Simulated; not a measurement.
**Ga2SbN (ordered alloy on zincblende lattice): Wannier inputs, tried as typed**

Aim: run 2 Wannier inputs for Ga2SbN (ordered alloy on zincblende lattice) as typed, and read from each log whether it ends well.

Method: plane waves, PAW; the settings change from run to run, as each input shows.

**1. The system as given**

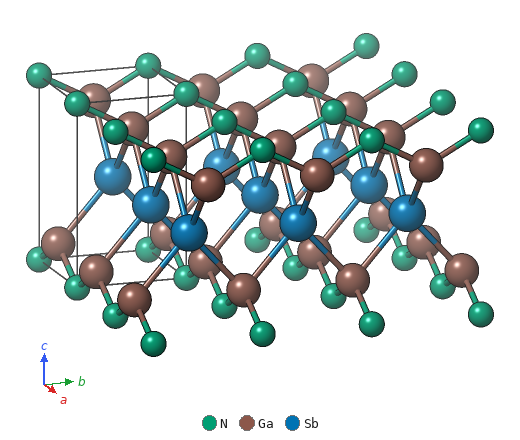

Start, viewed slightly off an axis; nitrogen teal, gallium brown, antimony blue. 3×3×1 cells are drawn. Atoms on the faces are drawn again on the opposite ones.

Coordinates:

```
CELL_PARAMETERS angstrom
3.57961 0.00000 0.00000
0.00000 3.57961 0.00000
0.00000 0.00000 5.89437
ATOMIC_POSITIONS crystal
N 0.00000 0.00000 0.00000
Ga 0.00000 0.50000 0.83749
Sb 0.50000 0.50000 0.50000
Ga 0.50000 0.00000 0.16251
```

Cell and atoms come from an earlier r2SCAN relaxation.

**2. Try 1**

input.yaml reads:

```yaml
crystal:
  lattice:
    - [3.5796136366, 0.0, 0.0]
    - [0.0, 3.5796136366, 0.0]
    - [0.0, 0.0, 5.8943730514]
  atoms:
    - { symbol: "N", position: [0.0, 0.0, 0.0] }
    - { symbol: Ga, position: [0.0, 0.5, 0.837490526] }
    - { symbol: Sb, position: [0.5, 0.5, 0.5] }
    - { symbol: Ga, position: [0.5, 0.0, 0.162509474] }
kpoints:
  mp_grid: { grid: [6, 6, 4] }
  band_path:
    path:
      - [[0.0, 0.0, 0.0], [2.385654540502e-52, 0.5, 8.138471681933e-68], [0.5, 0.5, 9.571329548317e-33], [0.0, 0.0, 0.0], [1.600896419099e-49, -1.039111149405e-84, 0.5], [1.600896419099e-49, 0.5, 0.5], [0.5, 0.5, 0.5], [1.600896419099e-49, -1.039111149405e-84, 0.5]]
      - [[2.385654540502e-52, 0.5, 8.138471681933e-68], [1.600896419099e-49, 0.5, 0.5]]
      - [[0.5, 0.5, 9.571329548317e-33], [0.5, 0.5, 0.5]]
    npoints: 10
hamiltonian:
  xc: pbe
scf:
  occupations: { method: fermi_dirac, width: 0.02 }
  n_extra_bands: 16
output:
  forces: false
  stress: false
  eigenvalues: true
  wannier:
    kmesh: [1, 1, 1]
    projections:
      - { species: "N", l: s, shell: 2 }
      - { species: "N", l: p, shell: 2 }
      - { species: Sb, l: s, shell: 5 }
      - { species: Sb, l: p, shell: 5 }
      - { species: Ga, l: s, shell: 4 }
      - { species: Ga, l: p, shell: 4 }
    minimise: true
    write_hr: true
    conv_tol: 1.0e-08
    max_iter: 1000
    disentanglement: { window: [-15.12, 26.88], frozen_window: [2.88, 12.38] }
```

On the command line:

```console
$ dft run input.yaml --threads 4 --pin off --max-ram 3686MiB --backend cpu --events-out ev --progress --plain --runs-dir out
```

What it wrote:

```text
Warning: RAYON_NUM_THREADS=4 ignored (pool sized by the plan → 4); use --threads N
scf.n_extra_bands = 16 over 23 filled bands (N_el = 46.0): the run solves 39 bands
Engine: dft, x86_64-unknown-linux-gnu
Pseudopotentials: kind: paw
Pseudopotential: N, paw, valence charge 5, recommended cutoff 420 eV (normal), N.paw
Pseudopotential: Ga, paw, valence charge 13, recommended cutoff 420 eV (normal), Ga.paw
Pseudopotential: Sb, paw, valence charge 15, recommended cutoff 420 eV (normal), Sb.paw
Functional definition: PBE
  parameter kappa = 0.804
  parameter beta = 0.06672455060314922
  exchange = pbe_x(kappa = kappa, mu = beta*pi^2/3)
  correlation = pbe_c(beta = beta)
Crystal: 4 atoms, lattice volume = 75.528 Å³
Basis set: ecut = 420 eV, 1487 PW (Γ)
Bands: 39, of which v1, the nominal top of the filled ones, is band 23 counted from 1 (22 counted from 0)
Symmetry: 8 space group operations
Space group: P-4m2 (ITA 115), of the structure as read, at distance tolerance 4.2e-5 Å
k-points: 30 of 144 (time reversal used)
Non-local potential: N, projectors of the file, l = 0: 2, l = 1: 2, l = 2: 1
Non-local potential: Ga, projectors of the file, l = 0: 2, l = 1: 2, l = 2: 3, l = 3: 1
Non-local potential: Sb, projectors of the file, l = 0: 2, l = 1: 2, l = 2: 2, l = 3: 2
PAW form: soft (Blöchl's): semilocal exchange-correlation on the pseudo side does not see the compensation charge
PAW one-centre angular grid: N, 110 points (default); XC on 64 Gauss nodes
PAW one-centre angular grid: Ga, 590 points (default); XC on 64 Gauss nodes
PAW one-centre angular grid: Sb, 590 points (default); XC on 64 Gauss nodes
Initial density: superposition of atomic densities (neutral atoms: chi_scale 0, normalization atom), corrected by the library's trained network
Initial wavefunctions: pseudopotential atomic-orbital guess
Functional: x = pbe(κ = 0.804, μ = 0.2195149727645171), c = pbe(β = 0.06672455060314922)
SCF iter   1: F=—  HF=-14433.960388 eV  |F-HF|=—  |Δ(HF+E_count)|=         —  Δρ=3.46e-3  dr2=9.79e-3  ethr=1.77e-3  ⟨swp⟩=6.0  Hψ=5564  notcnv=0  defer=130
preconditioner: auto → Resta (q_TF=auto, 2.512 Å⁻¹)  ε∞=2.7  [insulator: Δε(μ)=0.079 eV  Ē_g=19.793 eV  σ=0.020 eV  W_gap=0.60  n_scr=20 (ndim 8)  ℏωp=25.6 eV  f_vac=0.008  D(μ)=1.18/eV (n_scr^D=2)  ε∞_Penn≈2.7]
SCF iter   2: F=—  HF=-14433.958714 eV  |F-HF|=—  |Δ(HF+E_count)|=   1.67e-3  Δρ=1.67e-3  dr2=2.01e-3  ethr=2.13e-5  ⟨swp⟩=2.9  Hψ=2223  notcnv=0  defer=280
SCF iter   3: F=—  HF=-14433.958876 eV  |F-HF|=—  |Δ(HF+E_count)|=   1.62e-4  Δρ=4.15e-4  dr2=9.16e-5  ethr=4.37e-6  ⟨swp⟩=2.7  Hψ=1636  notcnv=0  defer=280
SCF iter   4: F=—  HF=-14433.958891 eV  |F-HF|=—  |Δ(HF+E_count)|=   1.48e-5  Δρ=1.44e-4  dr2=1.44e-5  ethr=1.99e-7  ⟨swp⟩=2.0  Hψ=1560  notcnv=0  defer=280
SCF iter   5: F=—  HF=-14433.958901 eV  |F-HF|=—  |Δ(HF+E_count)|=   1.08e-5  Δρ=6.95e-5  dr2=2.35e-6  ethr=3.13e-8  ⟨swp⟩=2.0  Hψ=1569  notcnv=0  defer=280
SCF iter   6: F=—  HF=-14433.958900 eV  |F-HF|=—  |Δ(HF+E_count)|=   1.75e-6  Δρ=2.22e-5  dr2=3.48e-7  ethr=5.11e-9  ⟨swp⟩=2.0  Hψ=1427  notcnv=0  defer=280
SCF iter   7: F=-14433.958900 eV  HF=-14433.958900 eV  |F-HF|=6.94e-9  |Δ(HF+E_count)|=   2.57e-7  Δρ=5.16e-6  dr2=1.76e-8  ethr=2.17e-10  ⟨swp⟩=11.5  Hψ=5840  notcnv=0
SCF 1 converged in 7 iterations: F = -14433.958900 eV  dr2 = 1.76e-8
NSCF: frozen V_eff on 93 k-points
NSCF: frozen V_eff on 1 k-points
NSCF: frozen V_eff on 1 k-points
SCF converged after 7 iterations
Free energy (F): -14433.958900 eV
Harris-Foulkes:  -14433.958900 eV  (|F-HF|=6.94e-9)
Internal energy: -14433.957336 eV  (E = F + TS)
E sigma→0 (E₀):  -14433.958118 eV
Entropy (-TS):   -0.001564 eV (-0.391 meV/atom)
Fermi energy:    10.002768 eV
--- Per-component energies (eV) ---
  E_band       = -247.081018
  E_kinetic    = 566.506969
  E_local      = -5670.277598  (includes V_loc(G=0)·N_el)
  E_nonlocal   = 1260.559776
  E_hartree    = 2611.955595
  E_xc         = -335.665015
  E_vxc        = -287.343899  (∫ρ·V_xc dr)
  E_paw        = -8682.643365  (= ΣΔE_a)
  E_vpaw       = -1340.434179  (= ΣTr[D̂ρ^β])
  E_aug_tail   = -0.000103  (compensation charges beyond the density's cutoff)
  E_ewald      = -4184.393595
  E_smearing   = -0.001564  (= −TS)
  E_closure    = 0.000000  (closes the sum)
  Σ components = -14433.958900   (vs F -14433.958900, Δ=0.00e0)
--- Band table (eV; the first three rows and the last of 30) ---
  k-point 0: bands = ["-19.2677", "-19.2392", "-19.2392", "-19.2355", "-19.2235", "-6.9055", "-5.6233", "-5.6233", "-5.5912", "-5.5626", "-5.5172", "-5.4959", "-5.4895", "-5.4895", "-5.4248", "-4.8979", "-1.1914", "2.1159", "5.5484", "5.5484", "7.4335", "8.2589", "10.6814", "10.6814", "12.2552", "13.3427", "14.8399", "14.8399", "14.9800", "16.4610", "18.4933", "18.4933", "19.0193", "19.1205", "19.5052", "23.6566", "23.9544", "24.1070", "24.1070"]
  k-point 1: bands = ["-19.2677", "-19.2392", "-19.2392", "-19.2355", "-19.2235", "-6.9004", "-5.6199", "-5.6199", "-5.5895", "-5.5709", "-5.5156", "-5.4960", "-5.4936", "-5.4936", "-5.4246", "-4.8399", "-1.5219", "2.8002", "5.5871", "5.5871", "6.3107", "9.2608", "10.4623", "10.4623", "12.0866", "13.3993", "14.7564", "15.2335", "15.2335", "15.9689", "18.2488", "18.4692", "18.4801", "18.4801", "22.5758", "23.7628", "23.7628", "23.8378", "24.6751"]
  k-point 2: bands = ["-19.2677", "-19.2392", "-19.2392", "-19.2354", "-19.2235", "-6.8953", "-5.6162", "-5.6162", "-5.5880", "-5.5775", "-5.5151", "-5.4980", "-5.4980", "-5.4962", "-5.4244", "-4.7769", "-1.8030", "3.7348", "5.2694", "5.6271", "5.6271", "10.0911", "10.2640", "10.2640", "11.5298", "13.8155", "14.7019", "14.9925", "15.6348", "15.6348", "17.6432", "18.4426", "18.4426", "19.4069", "23.7259", "23.7259", "23.8401", "24.1807", "24.6086"]
  k-point 29: bands = ["-19.2506", "-19.2506", "-19.2444", "-19.2156", "-19.2078", "-6.5995", "-5.6532", "-5.5873", "-5.5793", "-5.5793", "-5.4933", "-5.4933", "-5.4439", "-5.4439", "-5.4256", "-3.9026", "1.4646", "2.4934", "2.4934", "5.4761", "5.6355", "5.6355", "5.7169", "12.1060", "12.1060", "12.6383", "13.2728", "14.1659", "14.4767", "16.5461", "16.5461", "17.8877", "17.8877", "22.2312", "24.7314", "27.4169", "27.4169", "27.8164", "27.8350"]
Wannier search: line search 1 of at most 1000: gauge-dependent spread (as the search counts it) 4.3122635 Å², largest recent change 1.1e0 Å² and fall left 6.3e-2 Å² against conv_tol 1.0e-8 Å², 0 stops escaped
WARN: <dir> 28 periodic images of 28 elements of H(R) lie 4.88e-4 to 1.95e-3 Å beyond their element's nearest image, near the 9.77e-4 Å window within which an element is shared among its images; whether they share it moves the interpolated H(k) by 4.0e0 eV (Frobenius norm, root mean square over the Brillouin zone); at the model's own mesh points H(k) does not change
```

It took 4.8 s on 4 threads of Intel Xeon Platinum 8488C (Sapphire Rapids), shared host; peak memory 0.5 GiB.

The windows are typed on the program's own energy scale, on which the last band filled by count tops at 10.88 eV (the bands overlap, so it is not filled everywhere).

The head of wannier.spreads.toml:

```toml
omega_i_ang2 = 8.773481396402703
omega_d_ang2 = 0.0000000000000000000000000000037838571213339595
omega_od_ang2 = 1.9266020194682592
omega_total_ang2 = 10.700083415870962
least_projectability = 1.8870442375784344e-5
b_vectors_match_mmn = true
n_iter = 47
converged = true
rejected_fitted_steps = 0
dis_converged = true
dis_n_iter = 137
dis_n_moved = 0
```

The functions (centres in Å, on-site energies from the highest level of the last filled band):

| n | x | y | z | spread (Å²) | on-site (eV) | nearest atoms | distance (Å) |
| --- | --- | --- | --- | --- | --- | --- | --- |
| 1 | 0.341 | 0.000 | 0.252 | 0.455 | -7.074 | N1 | 0.42 |
| 2 | 0.000 | 0.341 | -0.252 | 0.455 | -7.074 | N1 | 0.42 |
| 3 | -0.340 | 0.000 | 0.253 | 0.455 | -7.068 | N1 | 0.42 |
| 4 | 0.000 | -0.340 | -0.253 | 0.455 | -7.067 | N1 | 0.42 |
| 5 | 0.991 | 1.815 | 2.797 | 0.865 | -1.282 | Sb3 | 0.81 |
| 6 | 1.835 | 2.522 | 3.451 | 0.855 | -2.562 | Sb3 | 0.89 |
| 7 | 2.522 | 1.835 | 2.444 | 0.855 | -2.561 | Sb3 | 0.89 |
| 8 | 1.815 | 0.991 | 3.097 | 0.865 | -1.280 | Sb3 | 0.81 |
| 9 | 0.676 | 1.790 | 5.428 | 0.833 | 0.625 | Ga2 | 0.84 |
| 10 | 1.791 | -0.660 | 0.423 | 0.837 | 0.543 | Ga4 | 0.85 |
| 11 | -0.044 | 1.792 | 3.958 | 0.841 | -1.237 | Ga2 | 0.98 |
| 12 | -0.660 | 1.791 | 5.471 | 0.837 | 0.543 | Ga2 | 0.85 |
| 13 | 0.000 | 1.790 | 4.928 | 0.208 | -16.114 | Ga2 | 0.01 |
| 14 | 1.792 | -0.044 | 1.937 | 0.841 | -1.236 | Ga4 | 0.98 |
| 15 | 1.790 | 0.000 | 0.967 | 0.208 | -16.114 | Ga4 | 0.01 |
| 16 | 1.790 | 0.676 | 0.467 | 0.833 | 0.625 | Ga4 | 0.84 |

Along the path each interpolated band stays within 0.60, 0.03, 1.02, 2.18, 1.49, 1.59, 1.21, 1.66, 3.04, 2.49, 1.20, 0.88 and so on eV of the nearest computed level, from the lowest band up; bands outside the frozen window needn't match, and between the mesh's points a coarse mesh lets the others stray too.

Misses of an eV or more mean that this model does not describe those bands.

The least projectability is 0.00: some state is hardly reached by the trial orbitals.

What is wrong: No error, yet the numbers are spoiled by the input. The Wannier mesh is a single point. Fix: use at least a few divisions an axis.

**3. Try 2**

input.yaml: that of step 2 with these lines changed.

```diff
@@ -22,3 +22,3 @@
   occupations: { method: fermi_dirac, width: 0.02 }
-  n_extra_bands: 16
+  n_extra_bands: 6
 output:
@@ -28,10 +28,4 @@
   wannier:
-    kmesh: [1, 1, 1]
-    projections:
-      - { species: "N", l: s, shell: 2 }
-      - { species: "N", l: p, shell: 2 }
-      - { species: Sb, l: s, shell: 5 }
-      - { species: Sb, l: p, shell: 5 }
-      - { species: Ga, l: s, shell: 4 }
-      - { species: Ga, l: p, shell: 4 }
+    kmesh: [6, 6, 4]
+    projections: [{ species: "N", l: s, shell: 2 }, { species: "N", l: p, shell: 2 }]
     minimise: true
@@ -40,2 +34,6 @@
     max_iter: 1000
-    disentanglement: { window: [-15.12, 26.88], frozen_window: [2.88, 12.38] }
+    stability_check: false
+  write_density: true
+  write_potential: true
+  elf: true
+  volumetric_format: npy
```

On the command line:

```console
$ dft run input.yaml --threads 4 --pin off --max-ram 3686MiB --backend cpu --events-out ev --progress --plain --runs-dir out
```

What it wrote (excerpt; [...] marks lines left out):

```text
Warning: RAYON_NUM_THREADS=4 ignored (pool sized by the plan → 4); use --threads N
scf.n_extra_bands = 6 over 23 filled bands (N_el = 46.0): the run solves 29 bands
[...]
[... 5 set-up lines as earlier in the session ...]
[...]
Crystal: 4 atoms, lattice volume = 75.528 Å³
Basis set: ecut = 420 eV, 1487 PW (Γ)
Bands: 29, of which v1, the nominal top of the filled ones, is band 23 counted from 1 (22 counted from 0)
[... 2 set-up lines as earlier in the session ...]
k-points: 30 of 144 (time reversal used)
[...]
SCF iter   1: F=—  HF=-14433.960421 eV  |F-HF|=—  |Δ(HF+E_count)|=         —  Δρ=3.43e-3  dr2=9.56e-3  ethr=1.77e-3  ⟨swp⟩=6.1  Hψ=4095  notcnv=0
[...]
SCF iter   7: F=-14433.958900 eV  HF=-14433.958900 eV  |F-HF|=1.40e-8  |Δ(HF+E_count)|=   3.56e-7  Δρ=5.61e-6  dr2=2.66e-8  ethr=2.17e-10  ⟨swp⟩=5.0  Hψ=3124  notcnv=0
[...]
NSCF: frozen V_eff on 93 k-points
NSCF: frozen V_eff on 33 k-points
the Wannier pass solved 33 of the 144 points of its mesh, and has the states at the others by symmetry: states obtained by the crystal's operations at points that were solved too leave a residual of 2.59e-13 eV (read by the count's bands and the next), within 6.67e-6 eV
SCF converged after 7 iterations
Free energy (F): -14433.958900 eV
[...]
E sigma→0 (E₀):  -14433.958118 eV
Entropy (-TS):   -0.001564 eV (-0.391 meV/atom)
Fermi energy:    10.002796 eV
[...]
--- Band table (eV; the first three rows and the last of 30) ---
[...]
Wannier search: line search 1 of at most 1000: gauge-dependent spread (as the search counts it) 0.8294089 Å², largest recent change 5.1e-2 Å² against conv_tol 1.0e-8 Å², 0 stops escaped
```

Run time: 3 s. Hardware: 4 threads of Intel Xeon Platinum 8488C (Sapphire Rapids), shared host; peak memory 0.5 GiB.

wannier.win names the bands that the functions span: combinations of 6-22 (counted from 1; 23 are filled by count, though the bands overlap). Combinations are drawn from entangled bands, so such a model needn't follow any one band.

The head of wannier.spreads.toml:

```toml
omega_i_ang2 = 13.677103311562632
omega_d_ang2 = 0.08325034579641652
omega_od_ang2 = 0.6908420810484831
omega_total_ang2 = 14.451195738407533
least_projectability = 0.37084786168510275
b_vectors_match_mmn = true
n_iter = 20
converged = true
```

The functions (centres in Å, on-site energies from the highest level of the last filled band):

| n | x | y | z | spread (Å²) | on-site (eV) | nearest atoms | distance (Å) |
| --- | --- | --- | --- | --- | --- | --- | --- |
| 1 | 0.000 | 0.000 | 0.000 | 2.480 | -17.395 | N1 | 0.00 |
| 2 | 0.000 | 0.000 | 0.000 | 4.262 | -5.826 | N1 | 0.00 |
| 3 | 0.000 | 0.000 | 0.245 | 3.854 | -6.837 | N1 | 0.24 |
| 4 | 0.000 | 0.000 | -0.245 | 3.854 | -6.837 | N1 | 0.24 |

Along the path each interpolated band stays within 0.60, 0.90, 0.97, 0.79 eV of the nearest computed level, from the lowest band up.

**4. How the runs ended**

| try | settings | ended | result | fault | time |
| --- | --- | --- | --- | --- | --- |
| 1 | PBE, 16 functions, 1×1×1, window -15.12 to 26.88 eV, frozen 2.88 to 12.38 eV | converged | spread 10.70 Å² | the Wannier mesh is a single point | 4.8 s |
| 2 | PBE, 4 functions, 6×6×4 | converged | spread 14.45 Å² |  | 3 s |

2 converged. These numbers test the settings; they aren't properties of the solid.
